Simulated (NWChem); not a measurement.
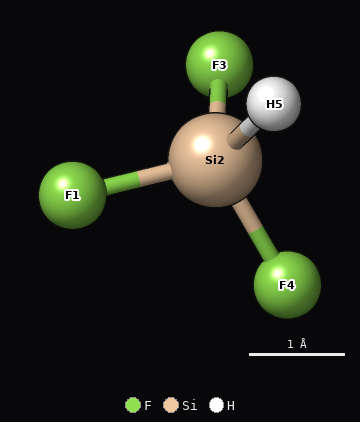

*The structure as given in the input (ball-and-stick view, seen at a tilt; atoms are numbered from 1 in the order of the input).*

**Run report: SiHF3, energy and gradient calculation (part 1 of 4)**

System: SiHF3.
Method: B3LYP/6-31G*, RKS (NWChem 7.3.0).

The geometry comes from this level: PBE0-D4/def2-TZVP.

Input file:
```
start calc
title "F3HSi"
memory total 2200 mb
charge 0

geometry noautosym nocenter noautoz
  F       -0.447100      -0.082200       1.491300
  Si       0.040700       0.001700      -0.001800
  F       -0.597100       1.281400      -0.657200
  F       -0.495900      -1.263300      -0.767200
  H        1.499400       0.062400      -0.065100
end

basis cartesian
  * library 6-31G*
end

dft
  xc b3lyp
  grid xfine
  convergence energy 1e-08
  maxiter 100
  mulliken
end

task dft gradient
```

Launch command:
```bash
nwchem calc.nw > calc.out
```

What the program printed:
```
Northwest Computational Chemistry Package (NWChem) 7.3.0
             --------------------------------------------------------

           Job information
           ---------------

    nwchem branch   = 7.3.0
    use scalapack   = T
    input           = calc.nw
    prefix          = calc.
    data base       = ./calc.db
    status          = startup
    nproc           =        1

           Memory information
           ------------------

    heap     =     72089598 doubles =      550.0 Mbytes
    stack    =     72089595 doubles =      550.0 Mbytes
    global   =    144179200 doubles =     1100.0 Mbytes (distinct from heap & stack)
    total    =    288358393 doubles =     2200.0 Mbytes
    verify   = yes
    hardfail = no

           Directory information
           ---------------------

  0 permanent = .
  0 scratch   = .

                                NWChem Input Module
                                -------------------

                                       F3HSi
                                       -----

 Scaling coordinates for geometry "geometry" by  1.889725989
 (inverse scale =  0.529177249)

                             Geometry "geometry" -> ""
                             -------------------------

 Output coordinates in angstroms (scale by  1.889725989 to convert to a.u.)

  No.       Tag          Charge          X              Y              Z
 ---- ---------------- ---------- -------------- -------------- --------------
    1 F                    9.0000    -0.44710000    -0.08220000     1.49130000
    2 Si                  14.0000     0.04070000     0.00170000    -0.00180000
    3 F                    9.0000    -0.59710000     1.28140000    -0.65720000
    4 F                    9.0000    -0.49590000    -1.26330000    -0.76720000
    5 H                    1.0000     1.49940000     0.06240000    -0.06510000

      Atomic Mass
      -----------

      F                 18.998400
      Si                27.976930
      H                  1.007825

 Effective nuclear repulsion energy (a.u.)     188.4078640495

            Nuclear Dipole moment (a.u.)
            ----------------------------
        X                 Y               Z
 ---------------- ---------------- ----------------
   -22.2830819395    -0.9272885426     0.9671617610

            XYZ format geometry
            -------------------
     5
 geometry
 F                    -0.44710000    -0.08220000     1.49130000
 Si                    0.04070000     0.00170000    -0.00180000
 F                    -0.59710000     1.28140000    -0.65720000
 F                    -0.49590000    -1.26330000    -0.76720000
 H                     1.49940000     0.06240000    -0.06510000

 ==============================================================================
                                internuclear distances
 ------------------------------------------------------------------------------
       center one      |      center two      | atomic units |  angstroms
 ------------------------------------------------------------------------------
    2 Si               |   1 F                |     2.97254  |     1.57300
    3 F                |   2 Si               |     2.97232  |     1.57289
    4 F                |   2 Si               |     2.97234  |     1.57290
    5 H                |   2 Si               |     2.76152  |     1.46133
 ------------------------------------------------------------------------------
                         number of included internuclear distances:          4
 ==============================================================================

 ==============================================================================
                                 internuclear angles
 ------------------------------------------------------------------------------
        center 1       |       center 2       |       center 3       |  degrees
 ------------------------------------------------------------------------------
    1 F                |   2 Si               |   3 F                |   108.25
    1 F                |   2 Si               |   4 F                |   108.25
    1 F                |   2 Si               |   5 H                |   110.66
    3 F                |   2 Si               |   4 F                |   108.25
    3 F                |   2 Si               |   5 H                |   110.67
    4 F                |   2 Si               |   5 H                |   110.66
 ------------------------------------------------------------------------------
                            number of included internuclear angles:          6
 ==============================================================================

 Summary of "ao basis" -> "" (cartesian)
 ------------------------------------------------------------------------------
       Tag                 Description            Shells   Functions and Types
 ---------------- ------------------------------  ------  ---------------------
 *                           6-31G*                   on all atoms

                                 NWChem DFT Module
                                 -----------------

                                       F3HSi

                      Basis "ao basis" -> "ao basis" (cartesian)
                      -----
  [basis functions not shown]

 Summary of "ao basis" -> "ao basis" (cartesian)
 ------------------------------------------------------------------------------
       Tag                 Description            Shells   Functions and Types
 ---------------- ------------------------------  ------  ---------------------
 F                           6-31G*                  6       15   3s2p1d
 Si                          6-31G*                  8       19   4s3p1d
 H                           6-31G*                  2        2   2s

 Summary of "ao basis" -> "ao basis" (cartesian)
 ------------------------------------------------------------------------------
       Tag                 Description            Shells   Functions and Types
 ---------------- ------------------------------  ------  ---------------------
 F                           6-31G*                  6       15   3s2p1d
 Si                          6-31G*                  8       19   4s3p1d
 H                           6-31G*                  2        2   2s

  Caching 1-el integrals
  itol2e modified to match energy
  convergence criterion.
  tol_rho modified to match energy
  convergence criterion.

            General Information
            -------------------
          SCF calculation type: DFT
          Wavefunction type:  closed shell.
          No. of atoms     :     5
          No. of electrons :    42
           Alpha electrons :    21
            Beta electrons :    21
          Charge           :     0
          Spin multiplicity:     1
          Use of symmetry is: off; symmetry adaption is: off
          Maximum number of iterations: 100
          AO basis - number of functions:    66
                     number of shells:    28
          Convergence on energy requested:  1.00D-08
          Convergence on density requested:  1.00D-05
          Convergence on gradient requested:  5.00D-04

              XC Information
              --------------
                         B3LYP Method XC Potential
                     Hartree-Fock (Exact) Exchange  0.200
                        Slater Exchange Functional  0.800 local
                    Becke 1988 Exchange Functional  0.720 non-local
              Lee-Yang-Parr Correlation Functional  0.810
                  VWN I RPA Correlation Functional  0.190 local

             Grid Information
             ----------------
          Grid used for XC integration:  xfine
          Radial quadrature: Mura-Knowles
          Angular quadrature: Lebedev.
          Tag              B.-S. Rad. Rad. Pts. Rad. Cut. Ang. Pts.
          ---              ---------- --------- --------- ---------
          F                   0.50      100           8.0      1454
          Si                  1.10      125           7.0      1454
          H                   0.35      100           8.0      1202
          Grid pruning is: on
          Number of quadrature shells:   525
          Spatial weights used:  Erf1

          Convergence Information
          -----------------------
          Convergence aids based upon iterative change in
          total energy or number of iterations.
          Levelshifting, if invoked, occurs when the
          HOMO/LUMO gap drops below (HL_TOL):  1.00D-02
          DIIS, if invoked, will attempt to extrapolate
          using up to (NFOCK): 10 stored Fock matrices.

                    Damping( 0%)  Levelshifting(0.5)       DIIS
                  --------------- ------------------- ---------------
          dE  on:    start            ASAP                start
          dE off:    2 iters        100 iters           100 iters

      Screening Tolerance Information
      -------------------------------
          Density screening/tol_rho:  1.00D-11
          AO Gaussian exp screening on grid/accAOfunc:  18
          CD Gaussian exp screening on grid/accCDfunc:  20
          XC Gaussian exp screening on grid/accXCfunc:  20
          Schwarz screening/accCoul:  1.00D-09

      Superposition of Atomic Density Guess
      -------------------------------------

 Sum of atomic energies:        -587.43253613

      Non-variational initial energy
      ------------------------------

 Total energy =    -588.089173
 1-e energy   =   -1193.529777
 2-e energy   =     417.032740
 HOMO         =      -0.489978
 LUMO         =       0.092656

   Time after variat. SCF:      0.2

     ---------------------------------------------
      Total Density - Mulliken Population Analysis
     ---------------------------------------------

    Atom       Charge   Shell Charges
 -----------   ------   -------------------------------------------------------
    1 F    9     9.56   2.00  1.00  3.47  0.82  2.17  0.11
    2 Si  14    12.26   2.00  2.00  5.97  0.72  0.95  0.20  0.18  0.24
    3 F    9     9.56   2.00  1.00  3.47  0.82  2.17  0.11
    4 F    9     9.56   2.00  1.00  3.47  0.82  2.17  0.11
    5 H    1     1.05   0.46  0.60
   Time prior to 1st pass:      0.2

 Grid_pts file          = ./calc.gridpts.0
 Record size in doubles =  12289        No. of grid_pts per rec  =   3070
 Max. records in memory =    275        Max. recs in file   = *********

 Grid integrated density:      41.999999528827
 Requested integration accuracy:   0.10E-07

           Memory utilization after 1st SCF pass:
           Heap Space remaining (MW):       35.15            35152494
          Stack Space remaining (MW):       72.09            72089100

   convergence    iter        energy       DeltaE   RMS-Dens  Diis-err    time
 ---------------- ----- ----------------- --------- --------- ---------  ------
 d= 0,ls=0.0,diis     1   -589.7088857194 -7.78D+02  2.36D-02  9.39D-01     1.5
 Grid integrated density:      41.999999482905
 Requested integration accuracy:   0.10E-07
 d= 0,ls=0.0,diis     2   -589.6695680793  3.93D-02  1.07D-02  1.62D+00     2.7
 d= 0,ls=0.0,diis     3   -589.8004249305 -1.31D-01  1.06D-03  1.71D-02     4.0
 d= 0,ls=0.0,diis     4   -589.8016161263 -1.19D-03  3.54D-04  6.34D-04     5.3
 d= 0,ls=0.0,diis     5   -589.8016821213 -6.60D-05  3.72D-05  3.86D-06     6.5
 d= 0,ls=0.0,diis     6   -589.8016826992 -5.78D-07  3.36D-06  4.21D-08     7.8
 d= 0,ls=0.0,diis     7   -589.8016827057 -6.50D-09  6.07D-07  3.26D-09     9.1

         Total DFT energy =     -589.801682705717
      One electron energy =    -1195.095938405766
           Coulomb energy =      469.791095024302
    Exchange-Corr. energy =      -52.904703373796
 Nuclear repulsion energy =      188.407864049543

 Numeric. integr. density =       41.999999985864

     Total iterative time =      8.9s

                       DFT Final Molecular Orbital Analysis
                       ------------------------------------

 Vector    1  Occ=2.000000D+00  E=-6.624484D+01
              MO Center=  4.1D-02,  1.7D-03, -1.8D-03, r^2= 4.7D-03
   Bfn.  Coefficient  Atom+Function         Bfn.  Coefficient  Atom+Function
  ----- ------------  ---------------      ----- ------------  ---------------
    16      0.996589  2 Si s                 21     -0.027882  2 Si s

 Vector    2  Occ=2.000000D+00  E=-2.471712D+01
              MO Center= -5.9D-01,  1.2D+00, -6.6D-01, r^2= 2.6D-01
   Bfn.  Coefficient  Atom+Function         Bfn.  Coefficient  Atom+Function
  ----- ------------  ---------------      ----- ------------  ---------------
    35      0.972981  3 F  s                 50     -0.197807  4 F  s

 Vector    3  Occ=2.000000D+00  E=-2.471711D+01
              MO Center= -5.0D-01, -1.2D+00, -7.6D-01, r^2= 2.6D-01
   Bfn.  Coefficient  Atom+Function         Bfn.  Coefficient  Atom+Function
  ----- ------------  ---------------      ----- ------------  ---------------
    50      0.972861  4 F  s                 35      0.197387  3 F  s

 Vector    4  Occ=2.000000D+00  E=-2.471707D+01
              MO Center= -4.5D-01, -8.2D-02,  1.5D+00, r^2= 1.7D-02
   Bfn.  Coefficient  Atom+Function         Bfn.  Coefficient  Atom+Function
  ----- ------------  ---------------      ----- ------------  ---------------
     1      0.992590  1 F  s

 Vector    5  Occ=2.000000D+00  E=-5.384645D+00
              MO Center=  3.9D-02,  1.6D-03, -1.7D-03, r^2= 1.1D-01
   Bfn.  Coefficient  Atom+Function         Bfn.  Coefficient  Atom+Function
  ----- ------------  ---------------      ----- ------------  ---------------
    17      1.023671  2 Si s                 16     -0.268077  2 Si s
    21      0.075740  2 Si s

 Vector    6  Occ=2.000000D+00  E=-3.744959D+00
              MO Center=  4.0D-02,  1.8D-03, -2.0D-03, r^2= 1.0D-01
   Bfn.  Coefficient  Atom+Function         Bfn.  Coefficient  Atom+Function
  ----- ------------  ---------------      ----- ------------  ---------------
    19      0.987981  2 Si py                20     -0.067858  2 Si pz
    18     -0.044059  2 Si px                23      0.031823  2 Si py

 Vector    7  Occ=2.000000D+00  E=-3.744958D+00
              MO Center=  4.0D-02,  1.6D-03, -1.5D-03, r^2= 1.0D-01
   Bfn.  Coefficient  Atom+Function         Bfn.  Coefficient  Atom+Function
  ----- ------------  ---------------      ----- ------------  ---------------
    20      0.988026  2 Si pz                19      0.069649  2 Si py
    18      0.040084  2 Si px                24      0.031825  2 Si pz

 Vector    8  Occ=2.000000D+00  E=-3.741731D+00
              MO Center=  4.3D-02,  1.8D-03, -1.9D-03, r^2= 1.0D-01
   Bfn.  Coefficient  Atom+Function         Bfn.  Coefficient  Atom+Function
  ----- ------------  ---------------      ----- ------------  ---------------
    18      0.989859  2 Si px                20     -0.043062  2 Si pz
    19      0.041185  2 Si py                22      0.030826  2 Si px

 Vector    9  Occ=2.000000D+00  E=-1.231008D+00
              MO Center= -4.7D-01, -1.9D-02,  1.8D-02, r^2= 2.1D+00
   Bfn.  Coefficient  Atom+Function         Bfn.  Coefficient  Atom+Function
  ----- ------------  ---------------      ----- ------------  ---------------
     2      0.285904  1 F  s                 36      0.286572  3 F  s
    51      0.286507  4 F  s                  6      0.265232  1 F  s
    40      0.265803  3 F  s                 55      0.265749  4 F  s
    21      0.164027  2 Si s                  1     -0.128214  1 F  s
    35     -0.128506  3 F  s                 50     -0.128477  4 F  s

 Vector   10  Occ=2.000000D+00  E=-1.203155D+00
              MO Center= -5.0D-01,  4.3D-02, -6.6D-01, r^2= 1.8D+00
   Bfn.  Coefficient  Atom+Function         Bfn.  Coefficient  Atom+Function
  ----- ------------  ---------------      ----- ------------  ---------------
    36      0.375799  3 F  s                 51     -0.364943  4 F  s
    40      0.331675  3 F  s                 55     -0.322098  4 F  s
    35     -0.165442  3 F  s                 50      0.160663  4 F  s
    23      0.091732  2 Si py                19     -0.072160  2 Si py
    33     -0.056685  2 Si dyz               30     -0.048753  2 Si dxy
```

Cost: the NWChem run behind this (5 atoms in its input) took 13 s on one thread of Intel Xeon Platinum 8488C (Sapphire Rapids). The host was shared, so the time is rough.
